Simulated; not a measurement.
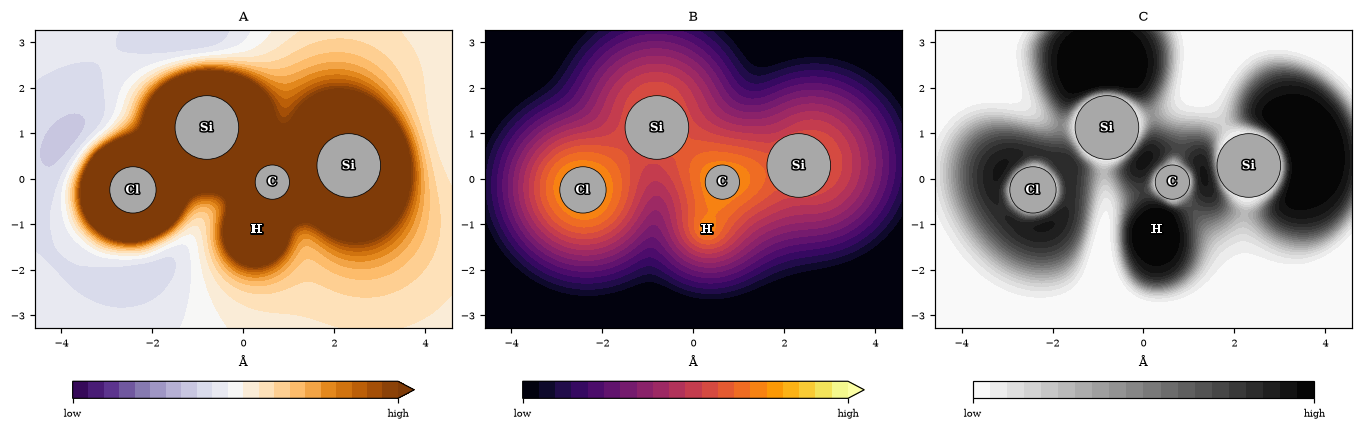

CHClSi₂: 3 fields on the molecular plane, with unlabelled colour scales. Grey discs cover the atomic cores.

Geometry: r2SCAN-D4/def2-SVP.

These are results of an electronic-structure code, isolated molecule in a Gaussian basis; Kohn-Sham density functional theory, functional PBE0, not measurements.

```xyz
5

C     0.1357   -0.2232   -0.2632
Cl    2.6879   -0.7953    1.3436
Si   -1.2889    0.3421   -1.0429
Si    1.2149    0.6921    0.9661
H     0.5250   -1.2390   -0.4594
```

**Which field does each panel show? The fields are: electron density, electron localisation function and electrostatic potential.**

Panel A: electrostatic potential (strongly positive close to the atoms, with negative regions outside electron-rich atoms). Panel B: electron density. Panel C: electron localisation function. From the grid: C–Si (1.72 Å): ρ is about 1.2 e/Å³ halfway; the ELF peaks at about 0.90 between the atoms: localised, covalent bonding. Si–Cl (2.13 Å): the density is about 0.78 e/Å³ at the midpoint; the ELF peaks at about 0.85 between the atoms (a shared but strongly polarised pair).

The run behind this (5 atoms in its input) needed 9.9 s on one thread of Arm Neoverse V1. Launch command: `dft run input.yaml --threads 1 --pin off --max-ram 2610MiB --events-out events.jsonl --progress --plain --runs-dir runs`. The host was shared, and the program was a development build.
